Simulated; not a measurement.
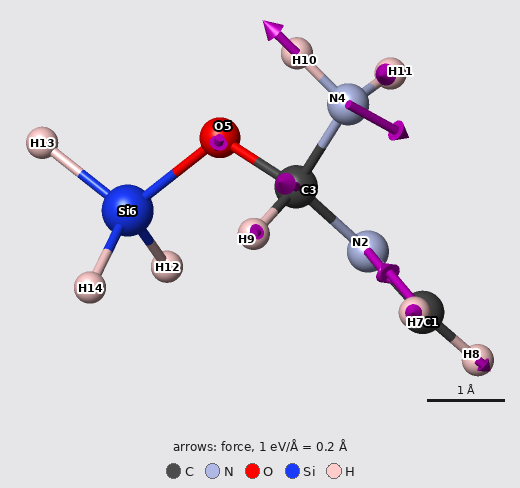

Starting geometry of C2H8N2OSi with the computed forces as purple arrows. Style: ball-and-stick. Shown at a tilt.

The run was meant to prepare an end point of a later path (hydrogen shift) calculation, from a guessed geometry; whether the relaxed structure still is that end point isn't judged here.

These are results of RKS PBE0-D4/def2-SVP, not measurements. Settings: no spin polarisation; force threshold 0.02 eV/Å; at most 50 steps.

Is this structure relaxed? If not, where do the atoms go?

It isn't relaxed: the largest force vector, on C1, is 5.68 eV/Å. The final displacements have little in common with the starting forces (cosine between the two patterns 0.08). The energy falls by 20.6 kcal/mol in 18 accepted moves (23 points after the start). Largest force component: 5.3 eV/Å at the start, 0.014 eV/Å at the end. The line search rejected the trial steps at points 2, 10, 15, 17, 19 of the run, counted from 0. The atom that moves furthest after the best rigid fit is H7 (1.15 Å). By element the largest moves are H 1.15 Å, N 0.94 Å, C 0.45 Å, O 0.39 Å, Si 0.26 Å. Among the contacts that change: N2–Si6 3.258 → 2.713 Å, C1–N2 1.339 → 1.262 Å, N4–H11 1.082 → 1.020 Å, N4–H10 0.960 → 1.017 Å. Among the angles between lasting bonds that change: C3–N4–H11 97.3° → 109.3°, N2–C3–O5 117.4° → 106.6°, N4–C3–O5 105.0° → 112.6°. Among other motions, groups turn about N2–C3 by about 50°, C3–O5 by about 45°, C3–N4 by about 30°.

The PBE0-D4/def2-SVP relaxation behind this (14 atoms in its input) took 54 s on 2 threads of AMD EPYC 9R45 (Zen 5), with a peak memory of 0.35 GiB. The command was `dft run input.yaml --threads 2 --pin off --max-ram 3072MiB --backend cpu --events-out ev --progress --plain --runs-dir out`. The host was shared with other jobs. The program was a development build.
